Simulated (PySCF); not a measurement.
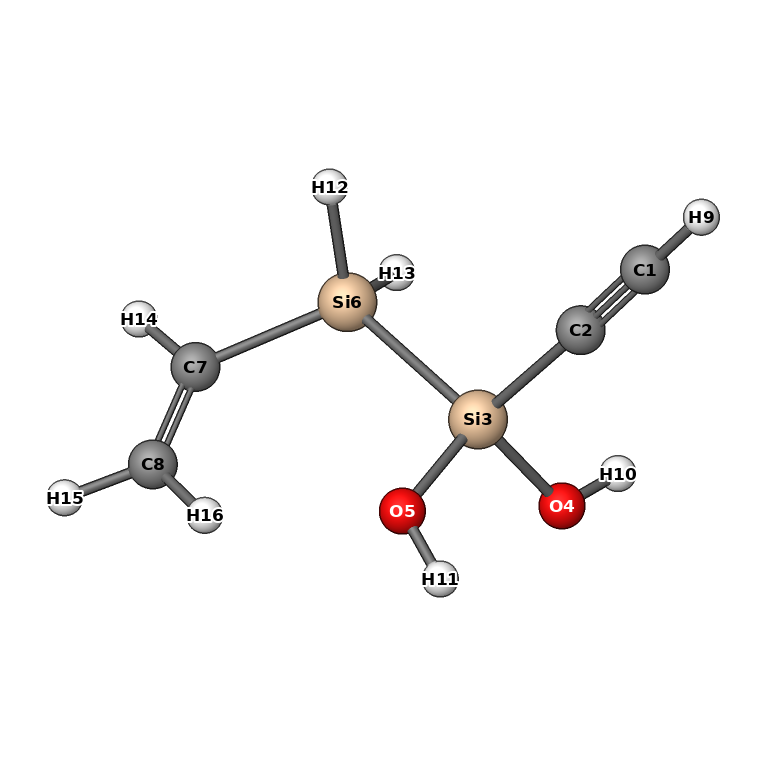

The questions are on Hirshfeld charges. The geometry was computed by an optimisation with GFN2-xTB. No frequency run is at hand to confirm it as a minimum. Method: PBE0/pcSseg-1, gas phase (PySCF 2.14.0).

List the Hirshfeld charges.

```tsv
atom	value (e)
C1	−0.09
C2	−0.17
Si3	0.42
O4	−0.31
O5	−0.29
Si6	0.24
C7	−0.14
C8	−0.08
H9	0.10
H10	0.18
H11	0.19
H12	−0.08
H13	−0.08
H14	0.04
H15	0.05
H16	0.04
```

The geometry is semi-empirical. Around Si such bond lengths and angles can be off by a tenth of an ångström or more and by several degrees, and values that hang on the shape move with them.

The PBE0/pcSseg-1 NMR shielding run behind this (16 atoms in its input) took 88 s on one thread of Intel Xeon at 2.5 GHz, with a peak memory of 0.78 GiB. The host was shared with other jobs.
